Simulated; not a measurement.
## The puckered GeSe monolayer between two gates

How does the puckered GeSe monolayer take up charge from its gate?

Calculated with an electronic-structure code; plane-wave DFT, PBE-D3(BJ), built-in PAW.

**1. The starting structure**

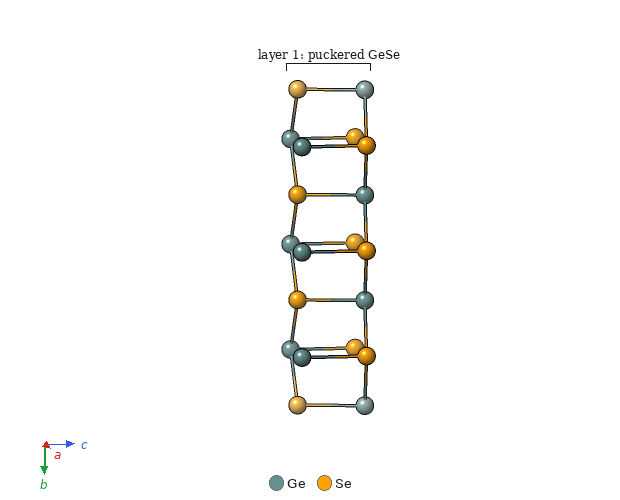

The starting structure, seen from the side, with the c axis across the page (germanium teal, selenium orange). 1×2×1 cells are drawn. Some periodic images of atoms are drawn too.

The cell holds 4 atoms: 2 Ge and 2 Se. Its edges and angles: a = 4.260 Å, b = 3.980 Å, c = 36.196 Å, α = 90.0°, β = 90.0°, γ = 90.0°. Vacuum lies along c.

**2. Relaxation**

The starting cell is a guess, so the in-plane lattice and the atoms are relaxed first, with the slab cut off from its images along the normal.

Contents of input.yaml:

```yaml
crystal:
  lattice:
    - [4.26, 0.0, 0.0]
    - [0.0, 3.98, 0.0]
    - [0.0, 0.0, 36.1959999996]
  atoms:
    - { symbol: Ge, position: [0.06, 0.0, 0.4641396839] }
    - { symbol: Se, position: [0.44, 0.5, 0.4669024202] }
    - { symbol: Se, position: [0.94, 0.0, 0.5330975798] }
    - { symbol: Ge, position: [0.56, 0.5, 0.5358603161] }
  periodic: [true, true, false]
kpoints:
  mp_grid: { grid: [8, 8, 1] }
hamiltonian:
  xc: pbe
  dispersion: d3bj
scf:
  occupations: { method: fermi_dirac, width: 0.05 }
  convergence: { dr2_threshold: 1.0e-09 }
relax:
  f_tol: 0.004
  max_steps: 90
  cell: {}
output:
  write_potential: true
  write_density: true
  volumetric_format: npy
```

Command:

```sh
dft run input.yaml --threads 4 --pin off --max-ram 16384MiB --backend cpu --events-out ev --progress --plain --runs-dir out
```

Numbers of over 12 decimals in the logs are rounded to 6 here.

The log of the run:

```text
Warning: relax.cell: scf.convergence.dr2_threshold = 1e-9 eV is looser than the 2.52112678915e-10 eV advised for a relaxation that steers and ends on the stress (1e-10 eV for each atom of the cell: 4, times the square of relax.cell.stress_2d_tol = 0.05 N/m over 12.6 Å (the atoms' height at the walk's start and 5 Å past either face), 3.970e-2 GPa, over a crystal's default 0.05). What an SCF threshold leaves in a stress goes as its square root, and in the free energy as the threshold itself, and one threshold admits the most on a small cell: [figures from the program's tests cut] Set scf.convergence.dr2_threshold to 2.52112678915e-10 eV or tighter. [rest of the remark cut]
Engine: dft, aarch64-unknown-linux-gnu
Pseudopotentials: kind: paw
Pseudopotential: Ge, paw, valence charge 14, recommended cutoff 420 eV (normal), Ge.paw
Pseudopotential: Se, paw, valence charge 16, recommended cutoff 420 eV (normal), Se.paw
Functional definition: PBE
  parameter kappa = 0.804
  parameter beta = 0.066725
  exchange = pbe_x(kappa = kappa, mu = beta*pi^2/3)
  correlation = pbe_c(beta = beta)
Crystal: 4 atoms, lattice volume = 613.696 Å³
Basis set: ecut = 420 eV, 12031 PW (Γ), exchange–correlation on 60×54×486 points (8 copies of the dense FFT grid, shifted against one another)
Bands: 36, of which v1, the nominal top of the filled ones, is band 30 counted from 1 (29 counted from 0)
Symmetry: 4 space group operations
Space group: Pmn21 (ITA 31), of the structure as read, at distance tolerance 8.5e-5 Å
k-points: 25 of 64 (time reversal used)
Non-local potential: Ge, projectors of the file, l = 0: 2, l = 1: 2, l = 2: 3, l = 3: 1
Non-local potential: Se, projectors of the file, l = 0: 2, l = 1: 2, l = 2: 3, l = 3: 1
PAW form: soft (Blöchl's): semilocal exchange-correlation on the pseudo side does not see the compensation charge
PAW one-centre angular grid: Ge, 590 points (default); XC on 64 Gauss nodes
PAW one-centre angular grid: Se, 590 points (default); XC on 64 Gauss nodes
Initial density: superposition of atomic densities (neutral atoms: chi_scale 0, normalization atom), corrected by the library's trained network
Initial wavefunctions: pseudopotential atomic-orbital guess
Functional: x = pbe(κ = 0.804, μ = 0.219515), c = pbe(β = 0.066725)
SCF iter   1: F=—  HF=-19529.791947 eV  |F-HF|=—  |Δ(HF+E_count)|=         —  Δρ=8.82e-4  dr2=1.17e-2  ethr=1.77e-3  ⟨swp⟩=9.8  Hψ=4303  notcnv=0
preconditioner: auto → Resta (q_TF=auto, 1.852 Å⁻¹)  ε∞=1.6  [insulator: Δε(μ)=1.334 eV  Ē_g=9.029 eV  σ=0.050 eV  W_gap=1.00  n_scr=68 (ndim 8)  ℏωp=6.7 eV  f_vac=0.813  D(μ)=0.00/eV (n_scr^D=0)  ε∞_Penn≈1.6  vacuum switching on, ρ_ref=5.9e-3 e/Å³]
SCF iter   2: F=—  HF=-19529.786605 eV  |F-HF|=—  |Δ(HF+E_count)|=   5.34e-3  Δρ=4.08e-4  dr2=1.48e-3  ethr=1.95e-5  ⟨swp⟩=3.1  Hψ=1945  notcnv=0  defer=27
SCF iter   3: F=—  HF=-19529.786891 eV  |F-HF|=—  |Δ(HF+E_count)|=   2.86e-4  Δρ=1.30e-4  dr2=2.33e-4  ethr=2.47e-6  ⟨swp⟩=2.9  Hψ=1575  notcnv=0  defer=27
SCF iter   4: F=—  HF=-19529.786959 eV  |F-HF|=—  |Δ(HF+E_count)|=   6.75e-5  Δρ=3.95e-5  dr2=1.88e-5  ethr=3.89e-7  ⟨swp⟩=2.4  Hψ=1199  notcnv=0  defer=27
SCF iter   5: F=—  HF=-19529.786990 eV  |F-HF|=—  |Δ(HF+E_count)|=   3.12e-5  Δρ=1.45e-5  dr2=1.12e-6  ethr=3.14e-8  ⟨swp⟩=3.5  Hψ=1629  notcnv=0  defer=27
SCF iter   6: F=—  HF=-19529.787074 eV  |F-HF|=—  |Δ(HF+E_count)|=   8.36e-5  Δρ=5.56e-6  dr2=1.65e-7  ethr=1.87e-9  ⟨swp⟩=2.9  Hψ=1529  notcnv=0  defer=27
SCF iter   7: F=—  HF=-19529.787074 eV  |F-HF|=—  |Δ(HF+E_count)|=   2.39e-7  Δρ=9.66e-7  dr2=4.63e-9  ethr=2.75e-10  ⟨swp⟩=3.0  Hψ=1597  notcnv=0  defer=27
SCF iter   8: F=-19529.787074 eV  HF=-19529.787074 eV  |F-HF|=4.50e-9  |Δ(HF+E_count)|=   1.48e-8  Δρ=3.06e-7  dr2=9.82e-10  ethr=1.67e-12  ⟨swp⟩=11.2  Hψ=6158  notcnv=0
SCF 1 converged in 8 iterations: F = -19529.787074 eV  dr2 = 9.82e-10
  greatest PAW one-centre occupation: 1.000 electrons in one spin orbital (limit 2), on the Se atom at site 1 (counted from 0), in its partial waves of l = 2
relax step   1: F+E_penalty+E_count = -19529.78707398 eV  Δ(F+E_penalty+E_count) = +0.000e0 eV  max|allowed force component| = 4.965e-1 eV/Å  Δτ_max = 0.0000 Å  P = +0.873 N/m  Ω = 613.696 Å³  fix = [c, alpha, beta]  reactions: c +0.000 N/m  (8 SCF iters, accepted)
Crystal: 4 atoms, lattice volume = 606.477 Å³
Basis set: ecut = 420 eV, 11899 PW (Γ), exchange–correlation on 60×54×486 points (8 copies of the dense FFT grid, shifted against one another)
Initial density: handed on by an earlier stage of this run
Initial wavefunctions: those handed on with the density
iter 1 solved again at ethr=4.02e-5 eV; its pass at ethr=3.10e-3 eV (dr2=2.41e-2 eV) is discarded
SCF iter   1: F=—  HF=-19529.860638 eV  |F-HF|=—  |Δ(HF+E_count)|=         —  Δρ=1.70e-3  dr2=2.36e-2  ethr=4.02e-5  ⟨swp⟩=2.2  Hψ=5343  notcnv=0
preconditioner: auto → Resta (q_TF=auto, 1.855 Å⁻¹)  ε∞=1.6  [insulator: Δε(μ)=1.222 eV  Ē_g=8.926 eV  σ=0.050 eV  W_gap=1.00  n_scr=68 (ndim 8)  ℏωp=6.7 eV  f_vac=0.814  D(μ)=0.00/eV (n_scr^D=0)  ε∞_Penn≈1.6  vacuum switching on, ρ_ref=5.8e-3 e/Å³]
SCF iter   2: F=—  HF=-19529.855487 eV  |F-HF|=—  |Δ(HF+E_count)|=   5.15e-3  Δρ=7.66e-4  dr2=2.95e-3  ethr=3.93e-5  ⟨swp⟩=2.0  Hψ=1219  notcnv=0
SCF iter   3: F=—  HF=-19529.855376 eV  |F-HF|=—  |Δ(HF+E_count)|=   1.11e-4  Δρ=2.89e-4  dr2=4.84e-4  ethr=4.91e-6  ⟨swp⟩=3.6  Hψ=1918  notcnv=0
SCF iter   4: F=—  HF=-19529.855394 eV  |F-HF|=—  |Δ(HF+E_count)|=   1.80e-5  Δρ=7.13e-5  dr2=2.29e-5  ethr=8.07e-7  ⟨swp⟩=3.3  Hψ=1699  notcnv=0
SCF iter   5: F=—  HF=-19529.855398 eV  |F-HF|=—  |Δ(HF+E_count)|=   4.78e-6  Δρ=1.54e-5  dr2=1.15e-6  ethr=3.81e-8  ⟨swp⟩=3.7  Hψ=1937  notcnv=0
SCF iter   6: F=—  HF=-19529.855481 eV  |F-HF|=—  |Δ(HF+E_count)|=   8.26e-5  Δρ=3.76e-6  dr2=5.64e-8  ethr=1.92e-9  ⟨swp⟩=2.8  Hψ=1763  notcnv=0
SCF iter   7: F=—  HF=-19529.855481 eV  |F-HF|=—  |Δ(HF+E_count)|=   1.15e-7  Δρ=1.06e-6  dr2=6.23e-9  ethr=9.40e-11  ⟨swp⟩=3.5  Hψ=1938  notcnv=0
SCF iter   8: F=-19529.855481 eV  HF=-19529.855481 eV  |F-HF|=2.48e-9  |Δ(HF+E_count)|=   2.18e-8  Δρ=3.00e-7  dr2=4.80e-10  ethr=1.67e-12  ⟨swp⟩=10.9  Hψ=5892  notcnv=0
SCF 2 converged in 8 iterations: F = -19529.855481 eV  dr2 = 4.80e-10
  greatest PAW one-centre occupation: 1.000 electrons in one spin orbital (limit 2), on the Se atom at site 2 (counted from 0), in its partial waves of l = 2
[...]
SCF iter   2: F=—  HF=-19529.863316 eV  |F-HF|=—  |Δ(HF+E_count)|=   1.10e-3  Δρ=8.93e-4  dr2=2.70e-3  ethr=2.08e-5  ⟨swp⟩=2.0  Hψ=1132  notcnv=0
SCF iter   3: F=—  HF=-19529.863537 eV  |F-HF|=—  |Δ(HF+E_count)|=   2.21e-4  Δρ=2.50e-4  dr2=7.58e-4  ethr=4.51e-6  ⟨swp⟩=3.6  Hψ=1900  notcnv=0
SCF iter   4: F=—  HF=-19529.863356 eV  |F-HF|=—  |Δ(HF+E_count)|=   1.82e-4  Δρ=4.15e-5  dr2=7.38e-6  ethr=1.26e-6  ⟨swp⟩=3.7  Hψ=1817  notcnv=0
SCF iter   5: F=—  HF=-19529.863348 eV  |F-HF|=—  |Δ(HF+E_count)|=   7.81e-6  Δρ=1.14e-5  dr2=1.40e-6  ethr=1.23e-8  ⟨swp⟩=3.0  Hψ=1816  notcnv=0
SCF iter   6: F=—  HF=-19529.863428 eV  |F-HF|=—  |Δ(HF+E_count)|=   8.04e-5  Δρ=3.84e-6  dr2=1.00e-7  ethr=2.33e-9  ⟨swp⟩=2.6  Hψ=1218  notcnv=0
SCF iter   7: F=—  HF=-19529.863428 eV  |F-HF|=—  |Δ(HF+E_count)|=   9.44e-8  Δρ=1.01e-6  dr2=1.03e-8  ethr=1.67e-10  ⟨swp⟩=3.0  Hψ=1864  notcnv=0
SCF iter   8: F=-19529.863428 eV  HF=-19529.863428 eV  |F-HF|=1.88e-9  |Δ(HF+E_count)|=   1.78e-8  Δρ=2.82e-7  dr2=3.50e-10  ethr=1.67e-12  ⟨swp⟩=8.6  Hψ=6512  notcnv=0
SCF 3 converged in 8 iterations: F = -19529.863428 eV  dr2 = 3.50e-10
relax step   3: F+E_penalty+E_count = -19529.86342847 eV  Δ(F+E_penalty+E_count) = -7.947e-3 eV  max|allowed force component| = 8.307e-2 eV/Å  Δτ_max = 0.0864 Å  P = -0.012 N/m  Ω = 608.574 Å³  energy of the carried Pulay correction = +9.311e-5 eV  fix = [c, alpha, beta]  reactions: c +0.000 N/m  (8 SCF iters, accepted)
[...]
relax step   4: F+E_penalty+E_count = -19529.86631929 eV  Δ(F+E_penalty+E_count) = -2.891e-3 eV  max|allowed force component| = 1.615e-2 eV/Å  Δτ_max = 0.0341 Å  P = +0.072 N/m  Ω = 608.729 Å³  energy of the carried Pulay correction = +9.029e-5 eV  fix = [c, alpha, beta]  reactions: c +0.000 N/m  (7 SCF iters, accepted)
[...]
relax step   5: F+E_penalty+E_count = -19529.86656506 eV  Δ(F+E_penalty+E_count) = -2.458e-4 eV  max|allowed force component| = 9.754e-3 eV/Å  Δτ_max = 0.0080 Å  P = +0.173 N/m  Ω = 606.608 Å³  energy of the carried Pulay correction = +1.291e-4 eV  fix = [c, alpha, beta]  reactions: c +0.000 N/m  (7 SCF iters, accepted)
[...]
relax step   6: F+E_penalty+E_count = -19529.86705047 eV  Δ(F+E_penalty+E_count) = -4.854e-4 eV  max|allowed force component| = 3.576e-3 eV/Å  Δτ_max = 0.0037 Å  P = +0.056 N/m  Ω = 607.923 Å³  energy of the carried Pulay correction = +1.050e-4 eV  fix = [c, alpha, beta]  reactions: c +0.000 N/m  (6 SCF iters, accepted)
[...]
relax step   7: F+E_penalty+E_count = -19529.86717857 eV  Δ(F+E_penalty+E_count) = -1.281e-4 eV  max|allowed force component| = 3.434e-4 eV/Å  Δτ_max = 0.0024 Å  P = +0.002 N/m  Ω = 608.427 Å³  energy of the carried Pulay correction = +9.580e-5 eV  fix = [c, alpha, beta]  reactions: c +0.000 N/m  (6 SCF iters, accepted)
Initial wavefunctions: pseudopotential atomic-orbital guess (no wavefunctions were taken with the density)
iter 1 solved again at ethr=1.62e-7 eV; its pass at ethr=3.10e-3 eV (dr2=9.71e-5 eV) is discarded
SCF iter   1: F=—  HF=-19529.867024 eV  |F-HF|=—  |Δ(HF+E_count)|=         —  Δρ=2.10e-6  dr2=1.08e-8  ethr=1.62e-7  ⟨swp⟩=5.8  Hψ=7311  notcnv=0
eigensolver tolerance schedule: the retry pair's looser diagonalisation over-reported the residual by 8953.83 of it (diagonalisation noise at 0.88 of the residual, at the tolerance the schedule requests for it); recorded, not acted on — ethr = c·dr2/N_el stays at c = 1.0e-1
preconditioner: auto → Resta (q_TF=auto, 1.854 Å⁻¹)  ε∞=1.6  [insulator: Δε(μ)=1.186 eV  Ē_g=8.900 eV  σ=0.050 eV  W_gap=1.00  n_scr=68 (ndim 8)  ℏωp=6.7 eV  f_vac=0.815  D(μ)=0.00/eV (n_scr^D=0)  ε∞_Penn≈1.6  vacuum switching on, ρ_ref=5.7e-3 e/Å³]
SCF iter   2: F=—  HF=-19529.867087 eV  |F-HF|=—  |Δ(HF+E_count)|=   6.28e-5  Δρ=1.45e-6  dr2=7.03e-9  ethr=1.81e-11  ⟨swp⟩=5.0  Hψ=2966  notcnv=0
SCF iter   3: F=—  HF=-19529.867087 eV  |F-HF|=—  |Δ(HF+E_count)|=   2.75e-9  Δρ=6.25e-7  dr2=1.15e-9  ethr=1.17e-11  ⟨swp⟩=2.4  Hψ=1188  notcnv=0
SCF iter   4: F=-19529.867087 eV  HF=-19529.867087 eV  |F-HF|=3.64e-12  |Δ(HF+E_count)|=  6.95e-10  Δρ=1.02e-7  dr2=8.41e-11  ethr=1.67e-12  ⟨swp⟩=15.0  Hψ=6210  notcnv=0
SCF 8 converged in 4 iterations: F = -19529.867087 eV  dr2 = 8.41e-11
relax step   8: F+E_penalty+E_count = -19529.86708725 eV  Δ(F+E_penalty+E_count) = +9.132e-5 eV  max|allowed force component| = 3.601e-4 eV/Å  Δτ_max = 0.0000 Å  P = +0.001 N/m  Ω = 608.427 Å³  fix = [c, alpha, beta]  reactions: c +0.000 N/m  stress off target by 1.14e-2 N/m on what of the cell is left free  SCF on the basis re-selected at this cell (its energy is not comparable with the rows above)  (4 SCF iters)
basis re-selected at this cell: Δ(F+E_penalty+E_count) = +9.132e-5 eV, ΔP = -0.000 N/m vs the last step (what re-selecting the basis moved, of the pressure what is left beyond the Pulay correction that the steps carried, after the strain that the cell walked since its last selection, with what the two solves' SCF thresholds leave and, on support functions, any second-order correction that the steps lacked; it is no m [...]
SCF converged after 4 iterations
Free energy (F): -19529.867087 eV
Harris-Foulkes:  -19529.867087 eV  (|F-HF|=3.64e-12)
Internal energy: -19529.867086 eV  (E = F + TS)
E sigma→0 (E₀):  -19529.867087 eV
Entropy (-TS):   -0.000001 eV (-0.000 meV/atom)
Fermi energy:    -3.921935 eV
--- Per-component energies (eV) ---
  E_band       = -1825.171699
  E_kinetic    = 454.187704
  E_local      = -155054.178828  (includes V_loc(G=0)·N_el)
  E_nonlocal   = -363.438527
  E_hartree    = 76815.122001
  E_xc         = -358.168739
  E_vxc        = -323.086395  (∫ρ·V_xc dr)
  E_paw        = -7851.955106  (= ΣΔE_a)
  E_vpaw       = -168.897616  (= ΣTr[D̂ρ^β])
  E_aug_tail   = -0.000618  (compensation charges beyond the density's cutoff)
  E_ewald      = 66829.506561
  E_disp       = -0.941535  (pairwise vdW)
  E_smearing   = -0.000001  (= −TS)
  E_closure    = -0.000000  (closes the sum)
  Σ components = -19529.867087   (vs F -19529.867087, Δ=0.00e0)
--- Forces (eV/Å), atoms counted from 1 ---
  atom   1  Ge     0.00024189     0.00000000    -0.00010232
  atom   2  Se    -0.00024138     0.00000000    -0.00036013
  atom   3  Se    -0.00024138     0.00000000     0.00036013
  atom   4  Ge     0.00024189     0.00000000     0.00010232
  max |Σ_I F_I| component: 1.03e-6 eV/Å
--- 2D stress c σ (N/m, compression-positive) ---
       -0.008571       0.000000      -0.000000
        0.000000       0.011420       0.000000
       -0.000000       0.000000       0.000000
  P = ½ c Tr σ = 0.0014 N/m
--- Band table (eV; the first three rows and the last of 25) ---
  k-point 0: bands = [... 26 lower, -7.7691, -6.3965, -6.3672, -5.2659, -2.9399, -1.7013, -1.0152, -0.4375, ... 2 higher]
  k-point 1: bands = [... 26 lower, -7.6430, -6.5137, -5.9807, -5.3130, -2.9173, -1.3448, -1.2710, -0.9481, ... 2 higher]
  k-point 2: bands = [... 26 lower, -7.3134, -6.4244, -5.5082, -5.4487, -2.7685, -2.4574, -1.9036, -1.1741, ... 2 higher]
  k-point 24: bands = [... 26 lower, -8.2511, -8.2511, -6.3668, -6.3668, -1.3297, -1.3297, 0.5774, 0.5774, ... 2 higher]
  the weakly bound empty levels are not read free of the cell's end (no_gap_told)
--- Relaxed structure (7 steps of the walk, 7 accepted, 1 SCFs on fresh bases) ---
  F+E_penalty+E_count = -19529.86708725 eV   max|allowed force component| = 3.601e-4 eV/Å   (the final SCF, on the basis selected at the relaxed cell)
  cell:  # Å, volume = 608.4274 Å³
    - [4.247048, 0, 0]
    - [0, 3.957865, 0]
    - [0, 0, 36.1959999996]
  atoms:
    - { symbol: Ge, position: [0.041662, 1.181285416597022e-18, 0.466480] }
    - { symbol: Se, position: [0.458338, 0.500000, 0.464198] }
    - { symbol: Se, position: [0.958338, 1.3653248561410214e-18, 0.535802] }
    - { symbol: Ge, position: [0.541662, 0.500000, 0.533520] }
```

It took 1.7 min on 4 threads of Arm Neoverse V1, shared host; peak memory 1.2 GiB.

Step by step:

| step | energy less that of the first step (eV) | largest force component (eV/Å) | volume (Å³) |
| --- | --- | --- | --- |
| 1 | 0.0000 | 0.4965 | 613.70 |
| 2 | -0.0684 | 0.1646 | 606.48 |
| 3 | -0.0764 | 0.0831 | 608.57 |
| 4 | -0.0792 | 0.0161 | 608.73 |
| 5 | -0.0795 | 0.0098 | 606.61 |
| 6 | -0.0800 | 0.0036 | 607.92 |
| 7 | -0.0801 | 0.0003 | 608.43 |
| 8* | -0.0800 | 0.0004 | 608.43 |

Relaxation steps marked * repeat the geometry before them on a plane-wave basis chosen anew for their cell, so energy and pressure can jump there.

Forces are held to the 4 operations that the run works with; a distortion that breaks them can't arise in this run.

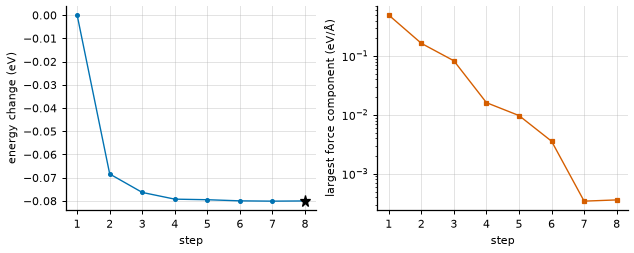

Energy and largest force along the relaxation. Stars mark steps on a basis chosen anew.

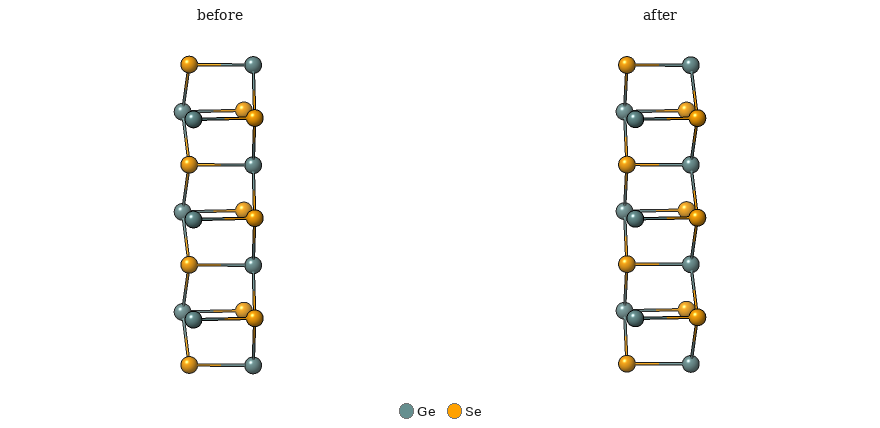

Before and after, at one scale.

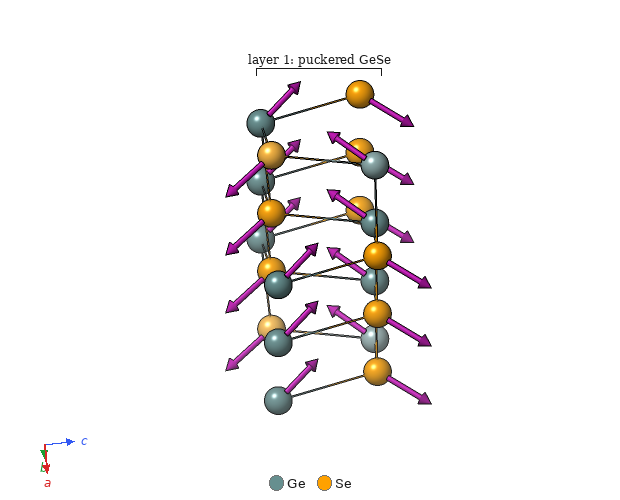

Displacements in the relaxation, exaggerated, measured against the changing cell; the longest in the cell stands for 0.13 Å. 1×2×1 cells are drawn. Some periodic images of atoms are drawn too.

| cell as run | before | after | change |
| --- | --- | --- | --- |
| a (Å) | 4.260 | 4.247 | -0.3 % |
| b (Å) | 3.980 | 3.958 | -0.6 % |

The atoms that moved most (Å, along periodic axes as changes of fractional coordinates times the final cell, across vacuum about the mean position):

| atom | dx | dy | dz | length |
| --- | --- | --- | --- | --- |
| Se3 | 0.078 | 0.000 | 0.098 | 0.125 |
| Se2 | 0.078 | 0.000 | -0.098 | 0.125 |
| Ge4 | -0.078 | 0.000 | -0.085 | 0.115 |
| Ge1 | -0.078 | 0.000 | 0.085 | 0.115 |

Final coordinates:

```xyz
4
Lattice="4.2470 0.0000 0.0000 0.0000 3.9579 0.0000 0.0000 0.0000 36.1960" Properties=species:S:1:pos:R:3
Ge    0.1769    0.0000   16.8847
Se    1.9466    1.9789   16.8021
Se    4.0701    0.0000   19.3939
Ge    2.3005    1.9789   19.3113
```

The lattice constant a goes from 4.260 to 4.247 Å.

[end of part 1 of 4]

[Logs are printed without paths, hosts, clocks, repeated set-up lines and the standing remarks that a program may print on its own settings, such as how far it seeks lower states.]

[Hosts, paths, dates, database ids (printed as entryN), source tags and the programs' standing remarks are cut or masked in the printed files.]

[Maps of the electrostatic potential energy from the program leave out the sawtooth potential of an applied field or a dipole correction, so their vacuum need not be flat; planar profiles and work functions include it.]
